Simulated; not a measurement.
# ZnH3BrO: geometry relaxation

ZnH3BrO, computed with RKS r2SCAN-D4/def2-SVP.

The input holds or restrains some coordinates.

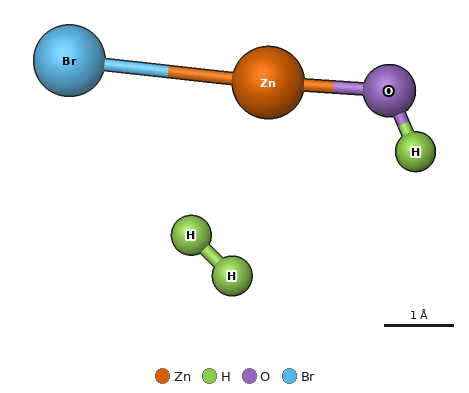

Figure 1. The input geometry (ball-and-stick view, seen on its broad side). Sticks mark near contacts.

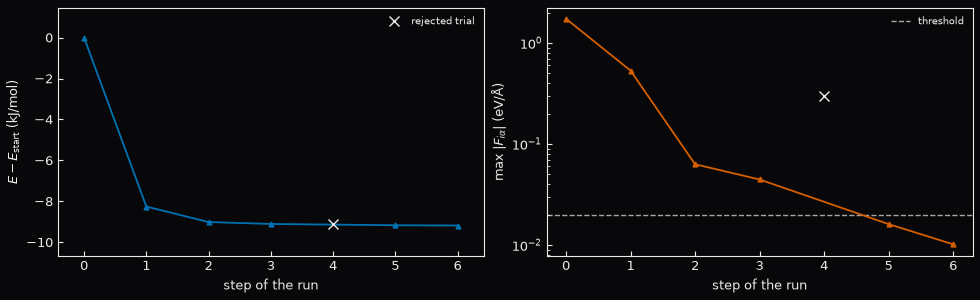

Figure 2. Progress of the restrained relaxation, step by step (the first geometry is step 0 here and step 1 in the log).

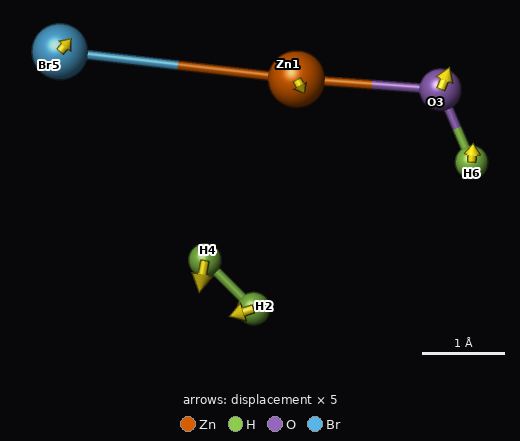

Figure 3. The starting structure with the displacements as yellow arrows, magnified 5 times (ball-and-stick view, seen on its broad side). The two geometries are laid on each other by the best rigid fit. After 6 geometry steps the energy has fallen by 9.18 kJ/mol. Largest force component left free by the constraints: 1.7 eV/Å at the start, 0.01 eV/Å at the end. The line search rejected the trial step at point 4 (counted from 0) and went back. The largest move after the best rigid fit is that of H4, 0.084 Å. Largest moves by element: H 0.084 Å, O 0.062 Å, Br 0.045 Å, Zn 0.042 Å. Among the contacts that change: H2–H4 0.842 → 0.765 Å. Among the angles that change: O3–Zn1–Br5 177.5° → 173.1°, Zn1–O3–H6 117.3° → 113.0°. (Atoms are counted from 1 in the order of the input.)

The input and output of the run follow.

### The input
```yaml
crystal:
  periodic: [false, false, false]
  atoms:
    - { symbol: Zn, position_ang: [-0.066597, -0.537464, -0.815707] }
    - { symbol: H, position_ang: [0.021963, 1.190744, 1.463877] }
    - { symbol: O, position_ang: [0.805413, -1.890538, -0.078986] }
    - { symbol: H, position_ang: [-0.340302, 1.392018, 0.730851] }
    - { symbol: Br, position_ang: [-1.513709, 1.630448, -2.138565] }
    - { symbol: H, position_ang: [1.093031, -1.785107, 0.83853] }
basis:
  gaussian: { orbitals: def2-SVP }
hamiltonian:
  xc: r2scan
  dispersion: d4
output:
  forces: true
relax:
  f_tol: 0.02
  max_steps: 50
  escape_saddle: false
  constraints: [{ distance: [0, 4] }, { distance: [0, 1] }]
scf:
  lower_state_search: "off"
```

Launch command:
```bash
dft run input.yaml --threads 1 --pin off --max-ram 2560MiB --backend cpu --events-out ev --progress --plain --runs-dir out
```

### Output
```
The last accepted step is kept in [file] (removed where the run ends without a failure and the disk answers)
Engine: dft, x86_64-unknown-linux-gnu
Functional definition: r2SCAN
  parameter k0 = 0.174
  parameter k1 = 0.065
  parameter a1 = 4.9479
  exchange = r2scan_x(k0 = k0, k1 = k1, a1 = a1)
  correlation = r2scan_c
these checks for a lower state are left out or cut short: stability, starts, cluster_reference, orbital_swaps, neighbouring_geometries, increment
1020 factors; their error is unknown
mean field evaluation 1: about -120534.5451 eV, gradient 6.6e1 eV
mean field evaluation 2: about -120438.7651 eV, gradient 1.9e2 eV
mean field evaluation 4: about -120541.2715 eV, gradient 2.7e1 eV
mean field evaluation 8: about -120543.0500 eV, gradient 1.2e-1 eV
mean field evaluation 16: about -120542.9649 eV, gradient 2.3e-4 eV
mean field -120542.96492728 eV, -4429.8722541214 hartree, gradient 4.5e-7 eV, S^2 0.000000; 0 other end points of the search recorded, 0 dependent functions left out
the calculation of the forces begins
reference -120542.96494098 eV, -4429.8722546248 hartree; 38, 38 occupied and 54, 54 virtual orbitals, 1020 factors
relax step   1: F+E_penalty+E_count = -120542.98666543 eV  Δ(F+E_penalty+E_count) = +0.000e0 eV  max|allowed force component| = 1.737e0 eV/Å  Δτ_max = 0.0000 Å  (19 SCF iters, accepted)
  distance Zn 0 - Br 4 held at 2.923000 Å   reaction = +2.4769e0 eV/Å
  distance Zn 0 - H 1 held at 2.862001 Å   reaction = +7.3625e-1 eV/Å
these checks for a lower state are left out or cut short: stability, starts, cluster_reference, orbital_swaps, neighbouring_geometries, increment
1020 factors; their error is unknown
mean field -120543.05211853 eV, -4429.8754583405 hartree, gradient 1.1e-6 eV, S^2 0.000000; 0 other end points of the search recorded, 0 dependent functions left out
the calculation of the forces begins
reference -120543.05213218 eV, -4429.8754588424 hartree; 38, 38 occupied and 54, 54 virtual orbitals, 1020 factors
relax step   2: F+E_penalty+E_count = -120543.07222099 eV  Δ(F+E_penalty+E_count) = -8.556e-2 eV  max|allowed force component| = 5.333e-1 eV/Å  Δτ_max = 0.1572 Å  (19 SCF iters, accepted)
  distance Zn 0 - Br 4 held at 2.923000 Å   reaction = +2.4964e0 eV/Å
  distance Zn 0 - H 1 held at 2.862001 Å   reaction = -8.9360e-2 eV/Å
these checks for a lower state are left out or cut short: stability, starts, cluster_reference, orbital_swaps, neighbouring_geometries, increment
1020 factors; their error is unknown
mean field evaluation 32: about -120543.0599 eV, gradient 9.0e-2 eV
mean field -120543.05988799 eV, -4429.8757438629 hartree, gradient 2.6e-6 eV, S^2 0.000000; 0 other end points of the search recorded, 0 dependent functions left out
the calculation of the forces begins
reference -120543.05990166 eV, -4429.8757443652 hartree; 38, 38 occupied and 54, 54 virtual orbitals, 1020 factors
relax step   3: F+E_penalty+E_count = -120543.08007305 eV  Δ(F+E_penalty+E_count) = -7.852e-3 eV  max|allowed force component| = 6.312e-2 eV/Å  Δτ_max = 0.0565 Å  (20 SCF iters, accepted)
  distance Zn 0 - Br 4 held at 2.923000 Å   reaction = +2.5433e0 eV/Å
  distance Zn 0 - H 1 held at 2.862001 Å   reaction = +9.9712e-2 eV/Å
these checks for a lower state are left out or cut short: stability, starts, cluster_reference, orbital_swaps, neighbouring_geometries, increment
1020 factors; their error is unknown
mean field -120543.06084542 eV, -4429.8757790479 hartree, gradient 2.6e-6 eV, S^2 0.000000; 0 other end points of the search recorded, 0 dependent functions left out
the calculation of the forces begins
reference -120543.06085909 eV, -4429.8757795504 hartree; 38, 38 occupied and 54, 54 virtual orbitals, 1020 factors
relax step   4: F+E_penalty+E_count = -120543.08104327 eV  Δ(F+E_penalty+E_count) = -9.702e-4 eV  max|allowed force component| = 4.461e-2 eV/Å  Δτ_max = 0.0176 Å  (21 SCF iters, accepted)
  distance Zn 0 - Br 4 held at 2.923000 Å   reaction = +2.5881e0 eV/Å
  distance Zn 0 - H 1 held at 2.862001 Å   reaction = +1.0602e-1 eV/Å
these checks for a lower state are left out or cut short: stability, starts, cluster_reference, orbital_swaps, neighbouring_geometries, increment
1020 factors; their error is unknown
mean field -120543.06062537 eV, -4429.8757709612 hartree, gradient 2.6e-6 eV, S^2 0.000000; 0 other end points of the search recorded, 0 dependent functions left out
the calculation of the forces begins
reference -120543.06063903 eV, -4429.8757714633 hartree; 38, 38 occupied and 54, 54 virtual orbitals, 1020 factors
relax step   5: F+E_penalty+E_count = -120543.08081266 eV  Δ(F+E_penalty+E_count) = +2.306e-4 eV  max|allowed force component| = 2.976e-1 eV/Å  Δτ_max = 0.0372 Å  (20 SCF iters, rejected (line search))
  distance Zn 0 - Br 4 held at 2.923000 Å   reaction = +2.5953e0 eV/Å
  distance Zn 0 - H 1 held at 2.862001 Å   reaction = +8.2573e-2 eV/Å
these checks for a lower state are left out or cut short: stability, starts, cluster_reference, orbital_swaps, neighbouring_geometries, increment
1020 factors; their error is unknown
mean field -120543.06151151 eV, -4429.8758035262 hartree, gradient 2.6e-6 eV, S^2 0.000000; 0 other end points of the search recorded, 0 dependent functions left out
the calculation of the forces begins
reference -120543.06152517 eV, -4429.8758040285 hartree; 38, 38 occupied and 54, 54 virtual orbitals, 1020 factors
relax step   6: F+E_penalty+E_count = -120543.08170090 eV  Δ(F+E_penalty+E_count) = -6.576e-4 eV  max|allowed force component| = 1.613e-2 eV/Å  Δτ_max = 0.0179 Å  (21 SCF iters, accepted)
  distance Zn 0 - Br 4 held at 2.923000 Å   reaction = +2.6004e0 eV/Å
  distance Zn 0 - H 1 held at 2.862001 Å   reaction = +8.5811e-2 eV/Å
these checks for a lower state are left out or cut short: stability, starts, cluster_reference, orbital_swaps, neighbouring_geometries, increment
1020 factors; their error is unknown
mean field evaluation 64: about -120543.0616 eV, gradient 2.6e-6 eV
mean field -120543.06163104 eV, -4429.8758079191 hartree, gradient 2.6e-6 eV, S^2 0.000000; 0 other end points of the search recorded, 0 dependent functions left out
the calculation of the forces begins
reference -120543.06164471 eV, -4429.8758084214 hartree; 38, 38 occupied and 54, 54 virtual orbitals, 1020 factors
relax step   7: F+E_penalty+E_count = -120543.08182633 eV  Δ(F+E_penalty+E_count) = -1.254e-4 eV  max|allowed force component| = 1.018e-2 eV/Å  Δτ_max = 0.0261 Å  (20 SCF iters, accepted)
  distance Zn 0 - Br 4 held at 2.923000 Å   reaction = +2.5976e0 eV/Å
  distance Zn 0 - H 1 held at 2.862001 Å   reaction = +8.1209e-2 eV/Å
Total energy: -120543.08183999 eV, -4429.8765505842 hartree
Atom 0 at    -0.051758    -0.536699    -0.776244 Å, force    -1.289140     1.942966    -1.162166 eV/Å
Atom 1 at    -0.006756     1.249648     1.459374 Å, force     0.004283    -0.055981    -0.054638 eV/Å
Atom 2 at     0.806098    -1.936990    -0.118534 Å, force     0.002164    -0.000073     0.003704 eV/Å
Atom 3 at    -0.337842     1.442351     0.797724 Å, force    -0.005795     0.004786    -0.010185 eV/Å
Atom 4 at    -1.502869     1.590706    -2.159123 Å, force     1.289785    -1.890769     1.228020 eV/Å
Atom 5 at     1.092927    -1.808914     0.796803 Å, force    -0.001297    -0.000931    -0.004735 eV/Å
Dipole moment:     0.394994    -0.340360     0.653681 e Å
Checks for a lower state left out: stability, starts, cluster_reference, orbital_swaps, neighbouring_geometries, increment
```

### Trajectory as extended XYZ (Å, eV, eV/Å), 7 frames, from step=1 to step=7
```
6
Properties=species:S:1:pos:R:3:forces:R:3 step=1 energy=-120542.98667
Zn   -0.0666   -0.5375   -0.8157   -1.1791   1.9344  -0.8782
H     0.0220    1.1907    1.4639   -0.8633   0.4210  -1.8159
O     0.8054   -1.8905   -0.0790   -0.0062  -0.0993  -0.1364
H    -0.3403    1.3920    0.7309    0.8506  -0.4590   1.7371
Br   -1.5137    1.6304   -2.1386    1.2810  -1.9358   1.1514
H     1.0930   -1.7851    0.8385   -0.0830   0.1386  -0.0581
6
Properties=species:S:1:pos:R:3:forces:R:3 step=2 energy=-120543.07222
Zn   -0.0388   -0.5338   -0.7382   -1.1871   1.7899  -1.0679
H    -0.0494    1.3280    1.4355    0.2699  -0.1969   0.4911
O     0.8154   -1.9687   -0.1370   -0.0447   0.0821  -0.0243
H    -0.3682    1.4969    0.7804   -0.2584   0.1352  -0.5333
Br   -1.4902    1.5954   -2.1179    1.2832  -1.8889   1.2114
H     1.1310   -1.9177    0.7773   -0.0630   0.0786  -0.0770
6
Properties=species:S:1:pos:R:3:forces:R:3 step=3 energy=-120543.08007
Zn   -0.0474   -0.5351   -0.7598   -1.2366   1.8939  -1.0854
H    -0.0269    1.2871    1.4471   -0.0031  -0.0552  -0.0732
O     0.8124   -1.9458   -0.1239   -0.0119  -0.0045  -0.0367
H    -0.3534    1.4610    0.7767    0.0071   0.0000   0.0189
Br   -1.4975    1.5994   -2.1328    1.2842  -1.8973   1.2085
H     1.1127   -1.8665    0.7926   -0.0397   0.0631  -0.0320
6
Properties=species:S:1:pos:R:3:forces:R:3 step=4 energy=-120543.08104
Zn   -0.0473   -0.5354   -0.7627   -1.2823   1.9512  -1.1342
H    -0.0214    1.2776    1.4516   -0.0145  -0.0485  -0.0960
O     0.8091   -1.9430   -0.1232    0.0120  -0.0446  -0.0216
H    -0.3491    1.4550    0.7820    0.0169  -0.0056   0.0383
Br   -1.4985    1.5956   -2.1401    1.2869  -1.8937   1.2162
H     1.1070   -1.8498    0.7923   -0.0191   0.0412  -0.0027
6
Properties=species:S:1:pos:R:3:forces:R:3 step=5 energy=-120543.08081 accepted=F
Zn   -0.0512   -0.5394   -0.7764   -1.2864   1.9466  -1.1543
H    -0.0083    1.2512    1.4559    0.0014  -0.0515  -0.0572
O     0.8084   -1.9407   -0.1227    0.0932   0.0351   0.2930
H    -0.3421    1.4529    0.7981   -0.0012  -0.0024  -0.0062
Br   -1.5018    1.5915   -2.1546    1.2881  -1.8932   1.2223
H     1.0948   -1.8154    0.7996   -0.0950  -0.0345  -0.2976
6
Properties=species:S:1:pos:R:3:forces:R:3 step=6 energy=-120543.08170
Zn   -0.0486   -0.5369   -0.7650   -1.2922   1.9514  -1.1672
H    -0.0159    1.2683    1.4556   -0.0016  -0.0531  -0.0670
O     0.8096   -1.9440   -0.1249    0.0079  -0.0161   0.0027
H    -0.3457    1.4554    0.7910    0.0030  -0.0018   0.0060
Br   -1.4991    1.5908   -2.1483    1.2871  -1.8895   1.2262
H     1.0996   -1.8336    0.7915   -0.0043   0.0091  -0.0006
6
Properties=species:S:1:pos:R:3:forces:R:3 step=7 energy=-120543.08183
Zn   -0.0518   -0.5367   -0.7762   -1.2891   1.9430  -1.1622
H    -0.0068    1.2496    1.4594    0.0043  -0.0560  -0.0546
O     0.8061   -1.9370   -0.1185    0.0022  -0.0001   0.0037
H    -0.3378    1.4424    0.7977   -0.0058   0.0048  -0.0102
Br   -1.5029    1.5907   -2.1591    1.2898  -1.8908   1.2280
H     1.0929   -1.8089    0.7968   -0.0013  -0.0009  -0.0047
```

### Results in brief

| quantity | value |
| --- | --- |
| outcome | converged under the restraints of the input |
| total energy | −120543.0818 eV |
| mean-field energy | −120543.0616 eV |
| largest force (length of the vector) at the end, held atoms and coordinates included | 2.605 eV/Å |
| hardware | 1 thread of Intel Xeon @ 3.00GHz (Skylake/Cascade Lake), 16 GiB of memory available, shared host |
| wall time | 18 s |
| peak memory | 0.14 GiB |
